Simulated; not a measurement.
**Scatterers in a linear In chain**

Wanted: T(E), conductance and thermopower of the chain with each of a few defects.

Method: DFT PBE, plane waves, PAW; relaxation of a chain's period, in the first sound run; inputs show where later runs differ.

### 1. Set-up

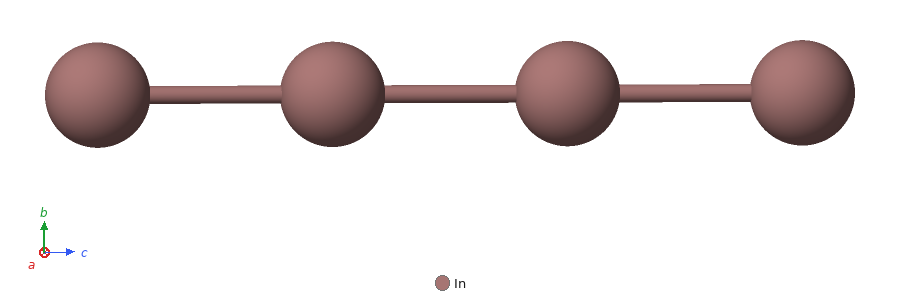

The starting structure, seen from the side, with the c axis across the page (indium brown). 1×1×3 cells are drawn. Some periodic images of atoms are drawn too.

The cell holds 1 atom: 1 In. Cell: a = 7.500 Å, b = 7.500 Å, c = 2.641 Å, α = 90.0°, β = 90.0°, γ = 90.0°. Vacuum lies along a and b. The structure's axis is c.

### 2. Relaxing the period

Band widths follow the bond lengths, so the chain is relaxed first. The atoms and the third cell vector are free; the box across stays fixed as vacuum. Moments are seeded so that a magnetic state can form if it lies lower. A Fermi-Dirac smearing is set since the result may be a metal. The pressure printed is a third of the stress's trace over the whole box, vacuum included; only the stress along the axis is relaxed.

Input file input.yaml:

```yaml
crystal:
  lattice:
    - [7.5, 0.0, 0.0]
    - [0.0, 7.5, 0.0]
    - [0.0, 0.0, 2.6412]
  atoms:
    - { symbol: In, position: [0.5, 0.5, 0.0], spin: 0.5 }
magnetization:
  spin_polarized: true
kpoints:
  mp_grid: { grid: [1, 1, 31] }
scf:
  occupations: { method: fermi_dirac, width: 0.05 }
hamiltonian:
  xc: pbe
relax:
  cell: { fix: [a, b, alpha, beta, gamma] }
  max_steps: 60
```

Command:

```console
> dft run input.yaml --threads 4 --pin off --max-ram 8192MiB --backend cpu --events-out ev --progress --plain --runs-dir out
```

Numbers of over 12 decimals in the logs are rounded to 6 here.

Output:

```text
Engine: dft, x86_64-unknown-linux-gnu
Pseudopotentials: kind: paw
Pseudopotential: In, paw, valence charge 13, recommended cutoff 420 eV (normal), In.paw
Functional definition: PBE
  parameter kappa = 0.804
  parameter beta = 0.066725
  exchange = pbe_x(kappa = kappa, mu = beta*pi^2/3)
  correlation = pbe_c(beta = beta)
Crystal: 1 atoms, lattice volume = 148.567 Å³
Basis set: ecut = 420 eV, 2929 PW (Γ), exchange–correlation on 108×108×36 points (8 copies of the dense FFT grid, shifted against one another)
Bands: 11, of which v1, the nominal top of the filled ones, is band 7 counted from 1 (6 counted from 0)
Symmetry: 16 space group operations
Space group: P4/mmm (ITA 123), of the structure as read, at distance tolerance 5.3e-5 Å
Magnetic group: BNS 123.339 (UNI 999), of the structure as read, at distance tolerance 5.3e-5 Å
k-points: 16 of 31
Non-local potential: In, projectors of the file, l = 0: 2, l = 1: 2, l = 2: 2, l = 3: 2
PAW form: soft (Blöchl's): semilocal exchange-correlation on the pseudo side does not see the compensation charge
PAW one-centre angular grid: In, 590 points (default); XC on 64 Gauss nodes
Initial density: superposition of atomic densities (neutral atoms: chi_scale 0, normalization atom)
Starting moments: Σ|m| = 0.5 μB on 1 of 1 site
Initial wavefunctions: pseudopotential atomic-orbital guess
Functional: x = pbe(κ = 0.804, μ = 0.219515), c = pbe(β = 0.066725)
iter 1 solved again at ethr=1.43e-3 eV; its pass at ethr=3.10e-3 eV (dr2=1.86e-1 eV) is discarded
SCF iter   1: F=—  HF=-5596.550847 eV  |F-HF|=—  |Δ(HF+E_count)|=         —  Δρ=1.19e-2 (↑1.19e-2 ↓1.04e-2)  dr2=1.89e-1  dr2_m=1.41e-1  M=0.083 μB ∫|m|=0.083 μB  β_m=0.30  ethr=1.43e-3  ⟨swp⟩=1.0  Hψ=2921  notcnv=0
preconditioner: auto → LDOS  [metal: Δε(μ)=0.072 eV  Ē_g=16.227 eV  σ=0.050 eV  W_gap=0.33  n_scr=12 (ndim 8)  ℏωp=11.0 eV  f_vac=0.601  D(μ)=1.51/eV (n_scr^D=8)]
spin=Collinear: LDOS preconditioning applied to the charge; magnetization (m = ρ↑ − ρ↓) channel mixes plain (no charge-response kernel on spin).
SCF iter   2: F=—  HF=-5596.533652 eV  |F-HF|=—  |Δ(HF+E_count)|=   1.72e-2  Δρ=7.96e-3 (↑7.96e-3 ↓7.76e-3)  dr2=9.62e-2  dr2_m=7.08e-2  M=0.070 μB ∫|m|=0.070 μB  β_m=0.30  ethr=1.43e-3  ⟨swp⟩=1.9  Hψ=430  notcnv=0
SCF iter   3: F=—  HF=-5596.512891 eV  |F-HF|=—  |Δ(HF+E_count)|=   2.08e-2  Δρ=5.91e-3 (↑4.49e-3 ↓5.91e-3)  dr2=1.06e-2  dr2_m=3.56e-2  M=0.060 μB ∫|m|=0.060 μB  β_m=0.30  ethr=7.40e-4  ⟨swp⟩=2.7  Hψ=712  notcnv=0
SCF iter   4: F=—  HF=-5596.518908 eV  |F-HF|=—  |Δ(HF+E_count)|=   6.02e-3  Δρ=3.93e-3 (↑3.93e-3 ↓3.39e-3)  dr2=2.87e-3  dr2_m=1.79e-2  M=0.052 μB ∫|m|=0.052 μB  β_m=0.30  ethr=8.12e-5  ⟨swp⟩=2.0  Hψ=705  notcnv=0
SCF iter   5: F=—  HF=-5596.520761 eV  |F-HF|=—  |Δ(HF+E_count)|=   1.85e-3  Δρ=2.71e-3 (↑2.71e-3 ↓2.48e-3)  dr2=9.77e-4  dr2_m=9.04e-3  M=0.045 μB ∫|m|=0.045 μB  β_m=0.30  ethr=2.21e-5  ⟨swp⟩=2.9  Hψ=591  notcnv=0
SCF iter   6: F=—  HF=-5596.522009 eV  |F-HF|=—  |Δ(HF+E_count)|=   1.25e-3  Δρ=1.84e-3 (↑1.84e-3 ↓1.83e-3)  dr2=5.06e-5  dr2_m=4.56e-3  M=0.039 μB ∫|m|=0.039 μB  β_m=0.30  ethr=7.52e-6  ⟨swp⟩=2.4  Hψ=599  notcnv=0
SCF iter   7: F=—  HF=-5596.522606 eV  |F-HF|=—  |Δ(HF+E_count)|=   5.97e-4  Δρ=1.30e-3 (↑1.30e-3 ↓1.30e-3)  dr2=1.87e-5  dr2_m=2.30e-3  M=0.034 μB ∫|m|=0.035 μB  β_m=0.30  ethr=3.89e-7  ⟨swp⟩=1.7  Hψ=421  notcnv=0
Mixer restart at iter 7: flushing history
spin-set hold released at iteration 7 (site moments contracting): the magnetisation degrees of freedom join the quasi-Newton model from the next iteration; the mixer history was flushed
SCF iter   8: F=—  HF=-5596.522915 eV  |F-HF|=—  |Δ(HF+E_count)|=   3.09e-4  Δρ=9.28e-4 (↑9.28e-4 ↓9.26e-4)  dr2=1.11e-5  dr2_m=1.17e-3  M=0.030 μB ∫|m|=0.030 μB  β_m=0.65  ethr=1.44e-7  ⟨swp⟩=1.3  Hψ=372  notcnv=0
SCF iter   9: F=—  HF=-5596.523336 eV  |F-HF|=—  |Δ(HF+E_count)|=   4.20e-4  Δρ=6.13e-5 (↑5.54e-5 ↓6.13e-5)  dr2=5.36e-7  dr2_m=4.58e-6  M=0.015 μB ∫|m|=0.016 μB  β_m=0.82  ethr=8.54e-8  ⟨swp⟩=2.5  Hψ=676  notcnv=0
SCF iter  10: F=—  HF=-5596.523368 eV  |F-HF|=—  |Δ(HF+E_count)|=   3.24e-5  Δρ=4.13e-5 (↑3.81e-5 ↓4.13e-5)  dr2=1.28e-7  dr2_m=2.14e-6  M=0.010 μB ∫|m|=0.011 μB  β_m=0.91  ethr=4.12e-9  ⟨swp⟩=2.6  Hψ=598  notcnv=0
SCF iter  11: F=—  HF=-5596.523395 eV  |F-HF|=—  |Δ(HF+E_count)|=   2.68e-5  Δρ=5.14e-6 (↑5.14e-6 ↓4.12e-6)  dr2=4.35e-8  dr2_m=1.63e-8  M=0.001 μB ∫|m|=0.001 μB  β_m=0.96  ethr=7.69e-10  ⟨swp⟩=5.8  Hψ=1253  notcnv=0
SCF iter  12: F=—  HF=-5596.523395 eV  |F-HF|=—  |Δ(HF+E_count)|=   2.28e-7  Δρ=2.52e-6 (↑2.52e-6 ↓2.48e-6)  dr2=3.09e-8  dr2_m=9.16e-10  M=0.000 μB ∫|m|=0.000 μB  β_m=0.82  ethr=3.34e-10  ⟨swp⟩=4.0  Hψ=1042  notcnv=0
SCF iter  13: F=—  HF=-5596.523395 eV  |F-HF|=—  |Δ(HF+E_count)|=  3.22e-10  Δρ=5.69e-7 (↑5.69e-7 ↓3.07e-7)  dr2=1.51e-9  dr2_m=1.29e-10  M=0.000 μB ∫|m|=0.000 μB  β_m=0.91  ethr=2.38e-10  ⟨swp⟩=3.8  Hψ=941  notcnv=0
SCF iter  14: F=-5596.523395 eV  HF=-5596.523395 eV  |F-HF|=2.09e-11  |Δ(HF+E_count)|=   2.26e-9  Δρ=8.35e-8 (↑8.35e-8 ↓6.34e-8)  dr2=7.85e-11  dr2_m=1.46e-12  M=0.000 μB ∫|m|=0.000 μB  ethr=1.16e-11  ⟨swp⟩=3.0  Hψ=812  notcnv=0
WARN: the starting moments were not kept: the SCF closed with an absolute magnetisation of 4.6e-6 μB, where they sum to 0.5 μB in size (1 site). That is at most 0.1 of that sum. Measured as dr2_m measures the in/out step, that magnetisation stands 1.1e-12 eV from none, at or under the dr2_threshold of 1.0e-7 eV: it is no larger than a step whose dr2_m would equal this threshold. The system may hold no moment; this SC [...]
SCF 1 converged in 14 iterations: F = -5596.523395 eV  dr2 = 7.85e-11
  greatest PAW one-centre occupation: 0.982 electrons in one spin orbital (limit 2), on the In atom at site 0 (counted from 0), in its partial waves of l = 2
relax step   1: F+E_penalty+E_count = -5596.52339507 eV  Δ(F+E_penalty+E_count) = +0.000e0 eV  max|allowed force component| = 0.000e0 eV/Å  Δτ_max = 0.0000 Å  P = +0.879 GPa  Ω = 148.567 Å³  fix = [a, b, alpha, beta, gamma]  reactions: a +0.205, b +0.205 GPa  (14 SCF iters, dr2 threshold 1.00e-7 eV, accepted)
Crystal: 1 atoms, lattice volume = 154.362 Å³
Basis set: ecut = 420 eV, 3073 PW (Γ), exchange–correlation on 108×108×36 points (8 copies of the dense FFT grid, shifted against one another)
Initial density: handed on by an earlier stage of this run
Starting moments: Σ|m| = 0.5 μB on 1 of 1 site; this step starts from the density that it was given
Initial wavefunctions: those handed on with the density
[...]
SCF iter   9: F=-5596.611584 eV  HF=-5596.611584 eV  |F-HF|=9.48e-10  |Δ(HF+E_count)|=   2.49e-9  Δρ=3.61e-7 (↑3.61e-7 ↓3.58e-7)  dr2=3.33e-13  dr2_m=1.90e-10  M=-0.004 μB ∫|m|=0.004 μB  β_m=0.99  ethr=1.00e-12  ⟨swp⟩=1.0  Hψ=1050  notcnv=0
iter 10 did not close the SCF: its close was put off for a magnetic moment that had not settled (scf_convergence_deferred on its scf_iter line)
SCF iter  10: F=-5596.611584 eV  HF=-5596.611584 eV  |F-HF|=8.83e-10  |Δ(HF+E_count)|=   4.54e-9  Δρ=3.47e-7 (↑3.47e-7 ↓3.47e-7)  dr2=4.23e-13  dr2_m=1.78e-10  M=-0.004 μB ∫|m|=0.004 μB  β_m=1.00  ethr=1.00e-12  ⟨swp⟩=1.0  Hψ=1087  notcnv=0
SCF iter  11: F=-5596.611584 eV  HF=-5596.611584 eV  |F-HF|=6.91e-11  |Δ(HF+E_count)|=   5.90e-8  Δρ=9.66e-8 (↑9.66e-8 ↓8.55e-8)  dr2=8.03e-12  dr2_m=1.02e-11  M=-0.001 μB ∫|m|=0.001 μB  ethr=1.00e-12  ⟨swp⟩=1.0  Hψ=1334  notcnv=0
the starting moments were not kept: the SCF closed with an absolute magnetisation of 1.0e-3 μB, where they sum to 0.5 μB in size (1 site). That is at most 0.1 of that sum. Measured as dr2_m measures the in/out step, that magnetisation stands 4.9e-8 eV from none, at or under the dr2_threshold of 1.0e-7 eV: it is no larger than a step whose dr2_m would equal this threshold.
SCF 3 converged in 11 iterations: F = -5596.611584 eV  dr2 = 8.03e-12
relax step   3: F+E_penalty+E_count = -5596.61158436 eV  Δ(F+E_penalty+E_count) = -3.801e-2 eV  max|allowed force component| = 0.000e0 eV/Å  Δτ_max = 0.0000 Å  P = +0.231 GPa  Ω = 160.757 Å³  energy of the carried Pulay correction = -7.615e-4 eV  fix = [a, b, alpha, beta, gamma]  reactions: a +0.169, b +0.169 GPa  (11 SCF iters, dr2 threshold 1.00e-7 eV, accepted)
[...]
relax step   4: F+E_penalty+E_count = -5596.61289766 eV  Δ(F+E_penalty+E_count) = -1.313e-3 eV  max|allowed force component| = 0.000e0 eV/Å  Δτ_max = 0.0000 Å  P = +0.059 GPa  Ω = 163.556 Å³  energy of the carried Pulay correction = -9.270e-4 eV  fix = [a, b, alpha, beta, gamma]  reactions: a +0.168, b +0.168 GPa  (11 SCF iters, dr2 threshold 1.00e-7 eV, accepted)
[...]
relax step   5: F+E_penalty+E_count = -5596.61343924 eV  Δ(F+E_penalty+E_count) = -5.416e-4 eV  max|allowed force component| = 0.000e0 eV/Å  Δτ_max = 0.0000 Å  P = +0.106 GPa  Ω = 162.690 Å³  energy of the carried Pulay correction = -8.762e-4 eV  fix = [a, b, alpha, beta, gamma]  reactions: a +0.168, b +0.168 GPa  (6 SCF iters, dr2 threshold 6.35e-8 eV, accepted)
Basis set: ecut = 420 eV, 3185 PW (Γ), exchange–correlation on 108×108×40 points (8 copies of the dense FFT grid, shifted against one another)
Initial wavefunctions: pseudopotential atomic-orbital guess (no wavefunctions were taken with the density)
iter 1 solved again at ethr=3.87e-7 eV; its pass at ethr=3.10e-3 eV (dr2=5.03e-5 eV) is discarded
SCF iter   1: F=—  HF=-5596.613850 eV  |F-HF|=—  |Δ(HF+E_count)|=         —  Δρ=2.45e-5 (↑2.45e-5 ↓2.45e-5)  dr2=7.29e-7  dr2_m=2.78e-12  M=0.000 μB ∫|m|=0.000 μB  β_m=0.30  ethr=3.87e-7  ⟨swp⟩=2.8  Hψ=3196  notcnv=0
preconditioner: auto → LDOS  [metal: Δε(μ)=0.107 eV  Ē_g=15.656 eV  σ=0.050 eV  W_gap=0.41  n_scr=12 (ndim 8)  ℏωp=10.5 eV  f_vac=0.627  D(μ)=2.26/eV (n_scr^D=8)]
spin=Collinear: LDOS preconditioning applied to the charge; magnetization (m = ρ↑ − ρ↓) channel mixes plain (no charge-response kernel on spin).
SCF iter   2: F=—  HF=-5596.613848 eV  |F-HF|=—  |Δ(HF+E_count)|=   1.60e-6  Δρ=1.58e-5 (↑1.58e-5 ↓1.58e-5)  dr2=2.64e-7  dr2_m=2.13e-12  M=0.000 μB ∫|m|=0.000 μB  β_m=0.50  ethr=5.61e-9  ⟨swp⟩=2.1  Hψ=558  notcnv=0
SCF iter   3: F=—  HF=-5596.613857 eV  |F-HF|=—  |Δ(HF+E_count)|=   8.61e-6  Δρ=3.55e-6 (↑3.54e-6 ↓3.55e-6)  dr2=1.23e-8  dr2_m=1.40e-12  M=0.000 μB ∫|m|=0.000 μB  β_m=0.59  ethr=2.03e-9  ⟨swp⟩=2.1  Hψ=574  notcnv=0
SCF iter   4: F=—  HF=-5596.613857 eV  |F-HF|=—  |Δ(HF+E_count)|=   2.10e-7  Δρ=3.32e-7 (↑3.32e-7 ↓3.31e-7)  dr2=2.35e-10  dr2_m=1.29e-12  M=0.000 μB ∫|m|=0.000 μB  β_m=0.77  ethr=9.44e-11  ⟨swp⟩=2.0  Hψ=570  notcnv=0
SCF iter   5: F=—  HF=-5596.613859 eV  |F-HF|=—  |Δ(HF+E_count)|=   2.40e-6  Δρ=7.56e-8 (↑7.56e-8 ↓6.02e-8)  dr2=8.58e-11  dr2_m=1.26e-12  M=0.000 μB ∫|m|=0.000 μB  β_m=0.89  ethr=1.81e-12  ⟨swp⟩=3.4  Hψ=656  notcnv=0
SCF iter   6: F=—  HF=-5596.613859 eV  |F-HF|=—  |Δ(HF+E_count)|=  8.99e-10  Δρ=5.01e-8 (↑5.01e-8 ↓2.90e-8)  dr2=3.43e-11  dr2_m=1.27e-12  M=0.000 μB ∫|m|=0.000 μB  β_m=0.94  ethr=1.00e-12  ⟨swp⟩=2.0  Hψ=412  notcnv=0
SCF iter   7: F=-5596.613859 eV  HF=-5596.613859 eV  |F-HF|=3.64e-12  |Δ(HF+E_count)|=  1.68e-10  Δρ=3.55e-8 (↑3.55e-8 ↓2.66e-8)  dr2=3.38e-12  dr2_m=1.32e-12  M=0.000 μB ∫|m|=0.000 μB  ethr=1.00e-12  ⟨swp⟩=3.5  Hψ=1333  notcnv=0
the starting moments were not kept: the SCF closed with an absolute magnetisation of 4.8e-4 μB, where they sum to 0.5 μB in size (1 site). That is at most 0.1 of that sum.
SCF 6 converged in 7 iterations: F = -5596.613859 eV  dr2 = 3.38e-12
relax step   6: F+E_penalty+E_count = -5596.61385917 eV  Δ(F+E_penalty+E_count) = -4.199e-4 eV  max|allowed force component| = 0.000e0 eV/Å  Δτ_max = 0.0000 Å  P = +0.104 GPa  Ω = 162.690 Å³  fix = [a, b, alpha, beta, gamma]  reactions: a +0.167, b +0.167 GPa  stress off target by 2.34e-2 GPa on what of the cell is left free  SCF on the basis re-selected at this cell (its energy is not comparable with the rows above)  (7 SCF iters)
basis re-selected at this cell: Δ(F+E_penalty+E_count) = -4.199e-4 eV, ΔP = -0.003 GPa vs the last step (what re-selecting the basis moved, of the pressure what is left beyond the Pulay correction that the steps carried, after the strain that the cell walked since its last selection, with what the two solves' SCF thresholds leave and, on support functions, any second-order correction that the steps lacked; it is no measure of the basis error at this ecutwfc). The dense FFT grid was sized anew with the basis: this SCF ran on 54×54×20 points, the steps before it on 54×54×18, so part of this shift can come from that change (see relax.cell in the input reference). [rest of the remark cut]
SCF converged after 7 iterations
Magnetization: 0.0005 μB (6.5002 up, 6.4998 down)
Absolute magnetization: 0.0005 μB (∫|ρ↑−ρ↓|, with the PAW one-centre terms)
Spin contamination: 0.0000 ħ² per cell (⟨S²⟩ above its minimum at these occupations)
Per-site moments (μB) at R_I (Å): [(0.000100351, 1.193062)]
Free energy (F): -5596.613859 eV
Harris-Foulkes:  -5596.613859 eV  (|F-HF|=3.64e-12)
Internal energy: -5596.595182 eV  (E = F + TS)
E sigma→0 (E₀):  -5596.604521 eV
Entropy (-TS):   -0.018677 eV (-18.677 meV/atom)
Fermi energy:    -1.149512 eV
--- Per-component energies (eV) ---
  E_band       = -173.940003
  E_kinetic    = 239.867277
  E_local      = -2491.471918  (includes V_loc(G=0)·N_el)
  E_nonlocal   = 365.517715
  E_hartree    = 1053.626964
  E_xc         = -214.760055
  E_vxc        = -98.067689  (∫ρ·V_xc dr)
  E_paw        = -4150.887999  (= ΣΔE_a)
  E_vpaw       = -297.039237  (= ΣTr[D̂ρ^β])
  E_aug_tail   = 0.000026  (compensation charges beyond the density's cutoff)
  E_ewald      = -398.487191
  E_smearing   = -0.018677  (= −TS)
  E_closure    = 0.000000  (closes the sum)
  Σ components = -5596.613859   (vs F -5596.613859, Δ=0.00e0)
--- Forces (eV/Å), atoms counted from 1 ---
  atom   1  In     0.00000000     0.00000000     0.00000000
  max |Σ_I F_I| component: 0.00e0 eV/Å
--- Stress (GPa, compression-positive) ---
        0.166979       0.000000       0.000000
        0.000000       0.166979       0.000000
        0.000000       0.000000      -0.023358
  P = ⅓ Tr σ = 0.1035 GPa (1.035 kbar)
--- Relaxed structure (5 steps of the walk, 5 accepted, 1 SCFs on fresh bases) ---
  F+E_penalty+E_count = -5596.61385917 eV   max|allowed force component| = 0.000e0 eV/Å   (the final SCF, on the basis selected at the relaxed cell)
  cell:  # Å, volume = 162.6903 Å³
    - [7.5, 0.0, 0.0]
    - [0.0, 7.5, 0.0]
    - [0.0, 0.0, 2.892272]
  atoms:
    - { symbol: In, position: [0.5, 0.5, 0.0] }
```

Elapsed: 5.3 s, on 4 threads of Intel Xeon Platinum 8488C (Sapphire Rapids), shared host; peak memory 0.48 GiB; 19 s of CPU time.

The steps of the relaxation:

| step | energy less that of the first step (eV) | largest force component (eV/Å) | pressure (GPa) | volume (Å³) |
| --- | --- | --- | --- | --- |
| 1 | 0.0000 | 0.0000 | 0.88 | 148.57 |
| 2 | -0.0502 | 0.0000 | 0.51 | 154.36 |
| 3 | -0.0882 | 0.0000 | 0.23 | 160.76 |
| 4 | -0.0895 | 0.0000 | 0.06 | 163.56 |
| 5 | -0.0900 | 0.0000 | 0.11 | 162.69 |
| 6* | -0.0905 | 0.0000 | 0.10 | 162.69 |

Relaxation steps marked * repeat the geometry before them on a plane-wave basis chosen anew for their cell, so energy and pressure can jump there.

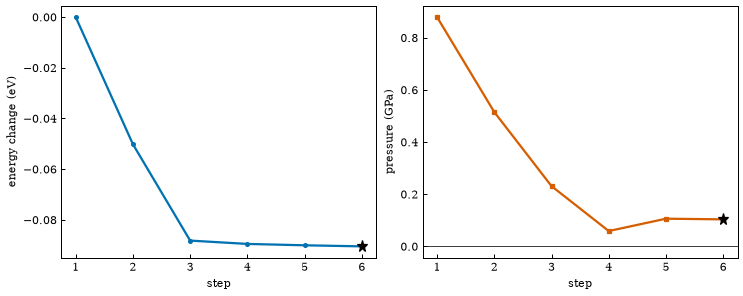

Energy and pressure along the relaxation. Stars mark steps on a basis chosen anew.

| cell as run | before | after | change |
| --- | --- | --- | --- |
| c (Å) | 2.641 | 2.892 | +9.5 % |

The relaxed structure:

```xyz
1
Lattice="7.5000 0.0000 0.0000 0.0000 7.5000 0.0000 0.0000 0.0000 2.8923" Properties=species:S:1:pos:R:3
In    3.7500    3.7500    0.0000
```

Numbers from this step:

| Item | Value |
| --- | --- |
| energy at zero smearing | -5596.6045 eV |
| cell length along the wire | 2.892 Å |

The cell's length comes to 2.892 Å with no moment.

[end of part 1 of 6]

[Logs are printed without paths, hosts, clocks, repeated set-up lines and the standing remarks that a program may print on its own settings, such as how far it seeks lower states.]

[Hosts, paths, dates, database ids (printed as entryN), source tags and the programs' standing remarks are cut or masked in the printed files.]
